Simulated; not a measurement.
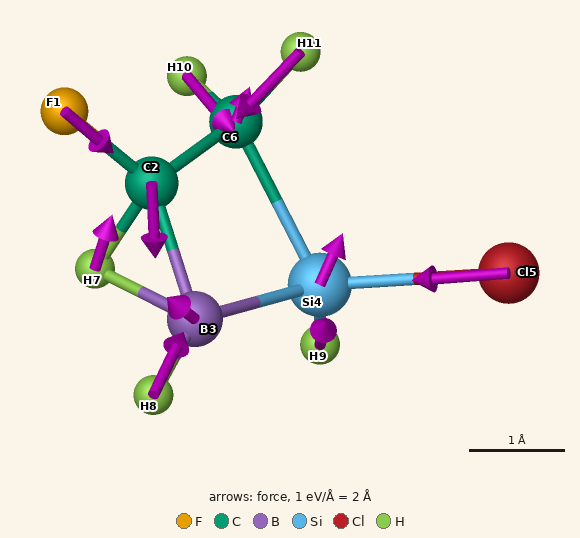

Starting geometry of C2H5BClFSi with the computed forces as purple arrows. The picture is a ball-and-stick view, seen from a free direction.

The start comes from PBE-D4/def2-SVP.

Method: RKS PBE0-D4/def2-TZVP. Set-up: force threshold 0.005 eV/Å; at most 150 steps.

Is this structure relaxed? If not, where do the atoms go?

Answer. It isn't relaxed: the largest force vector, on H10, is 0.59 eV/Å. The final displacements follow the starting forces only in part (cosine between the two patterns 0.70). The atom that moves furthest after the best rigid fit is H7 (0.058 Å). By element the largest moves are H 0.058 Å, Cl 0.032 Å, C 0.030 Å, F 0.021 Å, B 0.018 Å, Si 0.016 Å. Some distances before and after: B3–H7 1.492 → 1.551 Å, C2–H7 1.248 → 1.202 Å, Si4–Cl5 2.091 → 2.060 Å, Si4–C6 1.935 → 1.907 Å. Bond angles that change, for instance: B3–C2–H7 64.1° → 68.4°. Over 9 accepted moves (10 points after the start) the energy falls by 0.051 eV. Largest force component: 0.5 eV/Å at the start, 0.0046 eV/Å at the end. The line search rejected the trial step at point 8 of the run, counted from 0. The run took 60 s on 4 threads of Arm Neoverse V1, with other jobs on the host.
